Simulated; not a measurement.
```sh
dft run in.yaml --threads 2 --pin off --events-out ev --progress --plain --max-ram 4352MiB
```

```yaml
crystal:
  periodic: [false, false, false]
  atoms:
    - {symbol: S, position_ang: [-2.382661, 0.521559, -0.128080]}
    - {symbol: Si, position_ang: [-0.429944, 0.056218, -0.359452]}
    - {symbol: S, position_ang: [0.656781, 0.030947, 1.570138]}
    - {symbol: H, position_ang: [-0.104504, -1.298807, -0.932828]}
    - {symbol: H, position_ang: [0.409721, 0.989528, -1.192892]}
    - {symbol: H, position_ang: [1.850617, -0.299446, 1.043114]}
basis:
  gaussian: {orbitals: "def2-TZVPPD.json"}
total_charge: -1
hamiltonian: {xc: {name: wB97M-V}}
```

Describe the molecule in this file.

It has 6 atoms: 3 hydrogen, 2 sulfur and 1 silicon (H₃S₂Si⁻). Its SMILES string is `[S-][SiH2]S`. It has no ring. Among its groups: Si–H bond. This geometry has Cs symmetry. Coordination: 1 Si tetrahedral; 1 S bent.

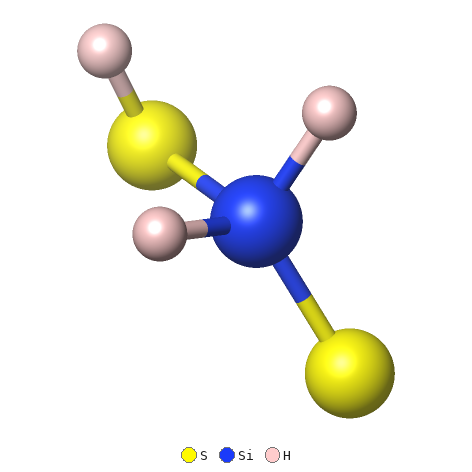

The wB97M-V/def2-TZVPPD run behind this (6 atoms in its input) took 31 s on 2 threads of AMD EPYC 7571. The host was shared with other jobs. The program was a development build.
